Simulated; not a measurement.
**C2H6SeSi: vertical energies of changing the electron count**

Aim: vertical energies of changing the electron count, for C2H6SeSi, run from a script. SMILES: C1[SiH2]C[Se]1.

Computed with an electronic-structure code, driven from Python. Level of theory: CAM-B3LYP/def2-SVPD.

### Step 1. The system

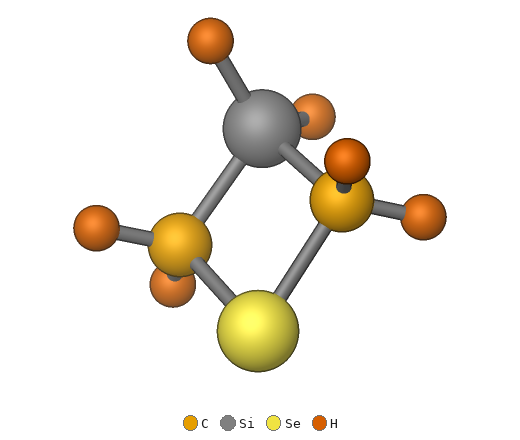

The starting structure, viewed from a chosen angle; carbon amber, silicon grey, selenium yellow, hydrogen orange.

No structure file is read: the coordinates are typed or built in the script.

### Step 2. The code

Contents of run_ip.py:

```python
# -*- coding: utf-8 -*-
import logging
import sys

import dft

logging.basicConfig(stream=sys.stdout, format="%(levelname)s:%(name)s:%(message)s")
logger = logging.getLogger("dft_job")
logger.setLevel(logging.INFO)


def single_point(molecule, charge=0, unpaired=0):
    calc = molecule.calculation().basis(gaussian="def2-SVPD").functional("cam_b3lyp")
    if charge:
        calc = calc.charge(charge)
    if unpaired:
        calc = calc.spin("collinear", total=unpaired)
    return calc.run(threads=1, pin="off").report["free_energy_ev"]

GEOMETRY = """
C    -0.85900    0.45060   -0.81590
Si   -0.21630   -0.92690    0.14160
C     1.03880    0.29680    0.67930
Se    0.47930    1.85320   -0.30080
H    -0.86590    0.29400   -1.93680
H    -1.92620    0.78180   -0.48240
H     0.37410   -1.96930   -0.72020
H    -1.06000   -1.31920    1.23430
H     1.03090    0.48420    1.83040
H     2.08730    0.00360    0.37360
"""

molecule = dft.Crystal.molecule()
for line in GEOMETRY.strip().splitlines():
    symbol, *xyz = line.split()
    molecule = molecule.atom(symbol, [float(v) for v in xyz])

parent = single_point(molecule, 0, 0)
cation = single_point(molecule, 1, 1)
logger.info(f"E(N)   = {parent:.5f} eV")
logger.info(f"E(N-1) = {cation:.5f} eV  (1 unpaired)")
logger.info(f"vertical ionisation energy {cation - parent:.3f} eV")
anion = single_point(molecule, -1, 1)
logger.info(f"E(N+1) = {anion:.5f} eV  (1 unpaired)")
logger.info(f"vertical electron affinity {parent - anion:.3f} eV" + ("" if anion < parent else " (unbound in this basis)"))
logger.info(f"fundamental gap IP - EA = {cation + anion - 2 * parent:.3f} eV")
```

### Step 3. The input behind the calls

The engine receives this input (first run):

```yaml
crystal:
  periodic: [false, false, false]
  atoms:
    - { symbol: C, position_ang: [-0.859, 0.4506, -0.8159] }
    - { symbol: Si, position_ang: [-0.2163, -0.9269, 0.1416] }
    - { symbol: C, position_ang: [1.0388, 0.2968, 0.6793] }
    - { symbol: Se, position_ang: [0.4793, 1.8532, -0.3008] }
    - { symbol: H, position_ang: [-0.8659, 0.294, -1.9368] }
    - { symbol: H, position_ang: [-1.9262, 0.7818, -0.4824] }
    - { symbol: H, position_ang: [0.3741, -1.9693, -0.7202] }
    - { symbol: H, position_ang: [-1.06, -1.3192, 1.2343] }
    - { symbol: H, position_ang: [1.0309, 0.4842, 1.8304] }
    - { symbol: H, position_ang: [2.0873, 0.0036, 0.3736] }
basis:
  gaussian:
    orbitals: def2-SVPD
hamiltonian:
  xc: cam_b3lyp
```

### Step 4. Running it

The run is started by

```
python run_ip.py
```

The log of the run:

```text
INFO:dft_job:E(N)   = -75388.11939 eV
INFO:dft_job:E(N-1) = -75379.85377 eV  (1 unpaired)
INFO:dft_job:vertical ionisation energy 8.266 eV
INFO:dft_job:E(N+1) = -75387.54602 eV  (1 unpaired)
INFO:dft_job:vertical electron affinity -0.573 eV (unbound in this basis)
INFO:dft_job:fundamental gap IP - EA = 8.839 eV
```

Wall time 45 s (1 thread of Arm Neoverse V2, shared host); peak memory 0.75 GiB.

### Step 5. Inputs of later runs

The engine's inputs for the other runs:

Run 2, against run 1:

```diff
@@ -18,0 +19,4 @@
+magnetization:
+  spin_polarized: true
+  initial_magnetization: 1.0
+total_charge: 1.0
```

Run 3, against run 1:

```diff
@@ -18,0 +19,4 @@
+magnetization:
+  spin_polarized: true
+  initial_magnetization: 1.0
+total_charge: -1.0
```

### Step 6. The runs side by side

One row for each of the 3 runs:

```
run               system  unpaired or total moment  energy (eV)  <S²>  SCF cycles  CPU time (s)
  1             C2H6SeSi                   not set  -75388.1194  0.00          15           6.3
  2  C2H6SeSi, charge +1                         1  -75379.8538  0.75          23            17
  3  C2H6SeSi, charge -1                         1  -75387.5460  0.75          33            21
```

Totals carry meaning only in balanced differences at one level of theory.

### Step 7. Outcome

| quantity | value |
| --- | --- |
| vertical ionisation energy | 8.266 eV |
| vertical electron affinity | -0.573 eV |
| runs compared | 3 |

The ionisation energy is a difference of two total energies at the neutral geometry. The added electron isn't bound in this basis, so the negative affinity reflects the basis as much as the molecule. At this unrelaxed geometry removing an electron costs 8.27 eV and an added one is unbound in this basis (by 0.57 eV). The geometry is a force-field or estimated start, not a minimum of this method, and the basis set is short of its limit. All parts are taken at fixed geometry, without zero-point energy. At an unrelaxed start these energies can be a whole eV from those at the minimum, and a small affinity can change sign. A negative electron affinity means that the anion is unbound here; its size hangs on the basis and tends to about zero as the basis grows, and so does its part in any gap built on it.
